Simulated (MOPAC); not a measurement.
# PM6-D3H4 run of SiNH4SeF (SMILES N[SiH](F)[SeH])

Aim: the adiabatic ionisation energy of SiNH4SeF at PM6-D3H4, from 2 runs. 

The results are computed with MOPAC 23.2.5.

1 further run of the same task is left out (set aside as unsound or not needed).

## Step 1: The system as given

The species is SiNH4SeF (8 atoms), meant as a singlet with charge 0. SMILES: `N[SiH](F)[SeH]`. All atoms were displaced at random from a relaxed shape. The run starts from this shape.

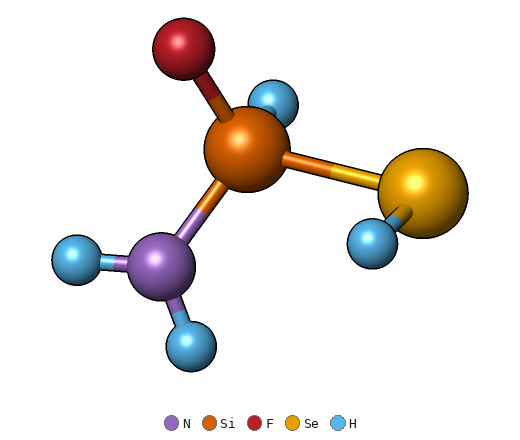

Viewed from a chosen angle; nitrogen purple, silicon orange, fluorine red, selenium amber, hydrogen blue.

## Step 2: A geometry optimisation at PM6-D3H4

calc.mop reads:

```
PM6-D3H4 MULLIK GNORM=0.05 CYCLES=300 PRECISE DISP THREADS=1 AUX(PRECISION=6)
optimise of FH4NSeSi

N -0.335244 1 1.120906 1 -0.278890 1
Si 0.638177 1 -0.188314 1 0.184638 1
F 0.869865 1 -0.056364 1 1.735862 1
Se -0.383998 1 -2.122484 1 -0.442966 1
H -0.883084 1 1.113218 1 -1.110647 1
H -0.182765 1 2.024888 1 0.096034 1
H 1.999638 1 -0.284278 1 -0.437226 1
H -1.662954 1 -1.699968 1 0.140746 1
```

Launch:

```console
$ mopac calc.mop
```

calc.out:

```text
MOPAC v23.2.5
PM6-D3H4 CALCULATION RESULTS
[...]
 *  GNORM      - EXIT WHEN GRADIENT NORM DROPS BELOW 0.050
[...]
           Empirical Formula: H4 N Si F Se  =     8 atoms
      MOLECULAR POINT GROUP   :   C1
[...]
 CYCLE:     1 TIME:   0.008 TIME LEFT:  2.00D  GRAD.:    62.013 HEAT: -114.4600
[...]
 CYCLE:    40 TIME:   0.000 TIME LEFT:  2.00D  GRAD.:     0.019 HEAT: -119.5447
[...]
     SCF FIELD WAS ACHIEVED
[...]
                              SUM =       -119.54471 KCAL/MOL = FINAL HEAT OF FORMATION
          TOTAL ENERGY            =       -922.87768 EV
          ELECTRONIC ENERGY       =      -2263.86705 EV
          CORE-CORE REPULSION     =       1340.98937 EV
          COSMO AREA              =        120.00 SQUARE ANGSTROMS
          COSMO VOLUME            =        110.58 CUBIC ANGSTROMS
          GRADIENT NORM           =          0.01900          =       0.00672 PER ATOM
          IONIZATION POTENTIAL    =          9.160730 EV
          HOMO LUMO ENERGIES (EV) =         -9.161 -0.018
          NO. OF FILLED LEVELS    =         13
          MOLECULAR WEIGHT        =        144.0822         POINT GROUP:  C1
[...]
                             CARTESIAN COORDINATES
   1    N       -0.248123436     1.211661356    -0.333040264
   2   Si        0.590624828    -0.212887757     0.109544562
   3    F        0.768168011    -0.153066868     1.694714863
   4   Se       -0.375853040    -2.133902871    -0.422776184
   5    H       -0.723685424     1.323618270    -1.233196410
   6    H       -0.328549721     2.043691149     0.256919618
   7    H        1.949679679    -0.118425296    -0.389258156
   8    H       -1.330929567    -1.782713814     0.652650318
           Empirical Formula: H4 N Si F Se  =     8 atoms
      MOLECULAR POINT GROUP   :   C1
[...]
              NET ATOMIC CHARGES AND DIPOLE CONTRIBUTIONS
  ATOM NO.   TYPE          CHARGE      No. of ELECS.   s-Pop       p-Pop       d-Pop
    1          N          -0.598182        5.5982     1.48187     4.11631
    2         Si           0.382717        3.6173     1.06783     1.35003     1.19942
    3          F          -0.326072        7.3261     1.93195     5.39413
    4         Se          -0.116033        6.1160     1.99146     4.12457
    5          H           0.257583        0.7424     0.74242
    6          H           0.255618        0.7444     0.74438
    7          H           0.025440        0.9746     0.97456
    8          H           0.118930        0.8811     0.88107
 DIPOLE           X         Y         Z       TOTAL
 POINT-CHG.    -1.016     0.670    -2.145     2.467
 HYBRID        -1.080     0.903     0.942     1.694
 SUM           -2.096     1.573    -1.203     2.884
[...]
 * JOB ENDED NORMALLY *
[...]
```

Wall time 0.14 s (1 thread of Arm Neoverse V1, shared host).

The path in brief:

```csv
step,energy from the first frame kept (eV),largest force (eV/Å)
0,0.0000,1.8919
2,-0.1020,1.0426
4,-0.1642,0.4572
6,-0.1841,0.1956
8,-0.1936,0.4050
10,-0.2005,0.1297
12,-0.2040,0.0933
14,-0.2067,0.0629
16,-0.2082,0.0983
18,-0.2099,0.0656
20,-0.2150,0.1419
22,-0.2170,0.0902
24,-0.2190,0.1208
26,-0.2200,0.0273
28,-0.2201,0.0201
30,-0.2203,0.0254
32,-0.2204,0.0151
34,-0.2205,0.0088
36,-0.2205,0.0028
38,-0.2205,0.0016
39,-0.2205,0.0005
```

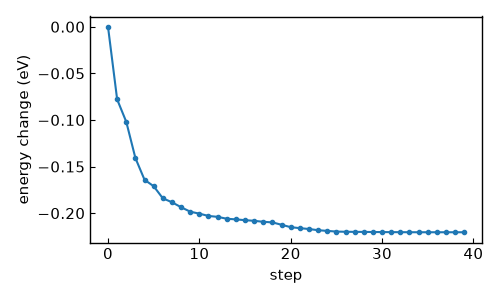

Energy along the run.

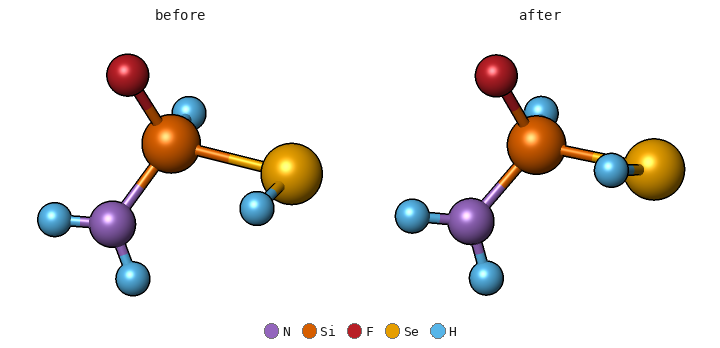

Before and after, at one scale.

After the run. Bond lengths: N1–Si2 1.711 Å, Si2–F3 1.596 Å, Si2–Se4 2.215 Å, N1–H5 1.024 Å, N1–H6 1.023 Å, Si2–H7 1.451 Å, Se4–H8 1.481 Å. Angles: N1–Si2–F3 106.3°, N1–Si2–Se4 116.5°, F3–Si2–Se4 108.6°, N1–Si2–H7 108.4°, F3–Si2–H7 103.6°, Se4–Si2–H7 112.5°, Si2–N1–H5 123.1°, Si2–N1–H6 124.5°, Si2–Se4–H8 84.3°, H5–N1–H6 112.4°.

## Step 3: The doublet cation: a geometry optimisation at PM6-D3H4

job.mop reads:

```
DISP UHF DOUBLET CYCLES=300 CHARGE=1 GNORM=0.05 PM6-D3H4 THREADS=1 AUX(PRECISION=6)
FH4NSeSi, PM6-D3H4

N     -0.248123 +1     1.211661 +1    -0.333040 +1
Si     0.590625 +1    -0.212888 +1     0.109545 +1
F      0.768168 +1    -0.153067 +1     1.694715 +1
Se    -0.375853 +1    -2.133903 +1    -0.422776 +1
H     -0.723685 +1     1.323618 +1    -1.233196 +1
H     -0.328550 +1     2.043691 +1     0.256920 +1
H      1.949680 +1    -0.118425 +1    -0.389258 +1
H     -1.330930 +1    -1.782714 +1     0.652650 +1
```

Launch:

```console
$ mopac job.mop
```

job.out, cut to the lines that bear on the results:

```text
MOPAC v23.2.5
PM6-D3H4 CALCULATION RESULTS
[...]
 *  GNORM      - EXIT WHEN GRADIENT NORM DROPS BELOW 0.050
[...]
           Empirical Formula: H4 N Si F Se  =     8 atoms
      MOLECULAR POINT GROUP   :   C1
[...]
 CYCLE:     1 TIME:   0.008 TIME LEFT:  2.00D  GRAD.:    96.911 HEAT:  85.39836
[...]
 CYCLE:    91 TIME:   0.000 TIME LEFT:  2.00D  GRAD.:     0.018 HEAT:  75.21198
[...]
     SCF FIELD WAS ACHIEVED
[...]
                              SUM =         75.21198 KCAL/MOL = FINAL HEAT OF FORMATION
          TOTAL ENERGY            =       -914.43181 EV
          ELECTRONIC ENERGY       =      -2232.98491 EV
          CORE-CORE REPULSION     =       1318.55310 EV
          COSMO AREA              =        123.39 SQUARE ANGSTROMS
          COSMO VOLUME            =        113.40 CUBIC ANGSTROMS
          GRADIENT NORM           =          0.01850          =       0.00654 PER ATOM
          IONIZATION POTENTIAL    =         14.548386 EV
          ALPHA SOMO LUMO (EV)    =        -14.735 -4.953
          BETA  SOMO LUMO (EV)    =        -14.548 -7.942
          NO. OF ALPHA ELECTRONS  =         13
          NO. OF BETA  ELECTRONS  =         12
          MOLECULAR WEIGHT        =        144.0822         POINT GROUP:  C1
[...]
                             CARTESIAN COORDINATES
[...]
              NET ATOMIC CHARGES AND DIPOLE CONTRIBUTIONS
  ATOM NO.   TYPE          CHARGE      No. of ELECS.   s-Pop       p-Pop       d-Pop
    1          N          -0.580966        5.5810     1.48259     4.09838
    2         Si           0.696027        3.3040     1.01829     1.19898     1.08670
    3          F          -0.301714        7.3017     1.92910     5.37261
    4         Se           0.476630        5.5234     1.98945     3.53392
    5          H           0.287313        0.7127     0.71269
    6          H           0.279563        0.7204     0.72044
    7          H           0.018251        0.9817     0.98175
    8          H           0.124896        0.8751     0.87510
 DIPOLE           X         Y         Z       TOTAL
 POINT-CHG.     0.126    -0.111    -3.037     3.041
 HYBRID        -0.522     0.431     0.987     1.197
 SUM           -0.396     0.320    -2.050     2.112
[...]
                    (S**2)  =    0.758612
[...]
 * JOB ENDED NORMALLY *
[...]
```

Run time: 0.32 s. Hardware: 1 thread of Arm Neoverse V1, shared host.

Steps, from the record of the run:

```csv
step,energy from the first frame kept (eV),largest force (eV/Å)
0,0.0000,3.4362
4,-0.2804,0.4829
8,-0.3142,0.1752
12,-0.3259,0.1427
16,-0.3490,0.2989
20,-0.3804,0.2044
24,-0.4094,0.1829
28,-0.4223,0.0861
32,-0.4269,0.0302
36,-0.4276,0.0351
40,-0.4278,0.0102
44,-0.4279,0.0259
48,-0.4281,0.0082
52,-0.4284,0.0284
56,-0.4290,0.1052
60,-0.4312,0.1360
64,-0.4319,0.1119
68,-0.4342,0.1391
72,-0.4370,0.0122
76,-0.4397,0.0897
80,-0.4411,0.0497
84,-0.4416,0.0835
88,-0.4417,0.0073
90,-0.4417,0.0005
```

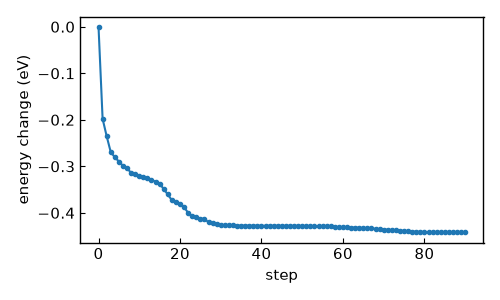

Energy along the run.

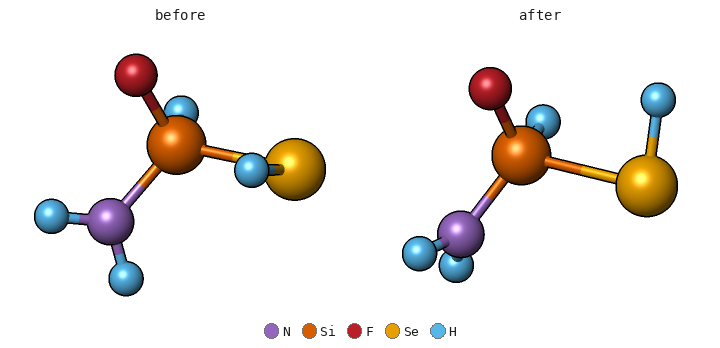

Before and after, at one scale.

After the run. Bond lengths: N1–Si2 1.686 Å, Si2–F3 1.574 Å, Si2–Se4 2.426 Å, N1–H5 1.039 Å, N1–H6 1.030 Å, Si2–H7 1.442 Å, Se4–H8 1.480 Å. Angles: N1–Si2–F3 114.3°, N1–Si2–Se4 113.3°, F3–Si2–Se4 100.0°, N1–Si2–H7 113.3°, F3–Si2–H7 110.3°, Se4–Si2–H7 104.4°, Si2–N1–H5 120.7°, Si2–N1–H6 127.6°, Si2–Se4–H8 88.4°, H5–N1–H6 111.2°.

## Step 4: What came out

Level: PM6-D3H4.

| quantity | value |
| --- | --- |
| run 1, PM6-D3H4: total energy at the end | -33.91513 Eh |
| run 1, PM6-D3H4: dipole moment | 2.88 D |
| run 1, PM6-D3H4: HOMO energy | -9.16 eV |
| run 1, PM6-D3H4: LUMO energy | -0.02 eV |
| run 1, PM6-D3H4: HOMO–LUMO gap | 9.14 eV |
| run 1, PM6-D3H4: dispersion energy | -2.51 kJ/mol |
| run 1, PM6-D3H4: heat of formation | -119.5 kcal/mol |
| doublet cation: total energy at the end | -33.60475 Eh |
| doublet cation: HOMO energy (over α and β) | -14.55 eV |
| doublet cation: LUMO energy (over α and β) | -7.94 eV |
| doublet cation: dispersion energy | -2.36 kJ/mol |
| doublet cation: heat of formation | 75.2 kcal/mol |
| doublet cation: ⟨S²⟩ | 0.759 |
| adiabatic ionisation energy (to the doublet cation, no zero-point term) | 8.445 eV |

In words: The adiabatic ionisation energy (to the doublet cation, no zero-point term) is 8.45 eV (815 kJ/mol). The optimisation (run 1, PM6-D3H4) took 39 steps and changed the energy by -0.220 eV. Mulliken charges (run 1, PM6-D3H4) run from -0.85 on N1 to +0.80 on Si2. The optimisation (doublet cation) took 90 steps and changed the energy by -0.442 eV.
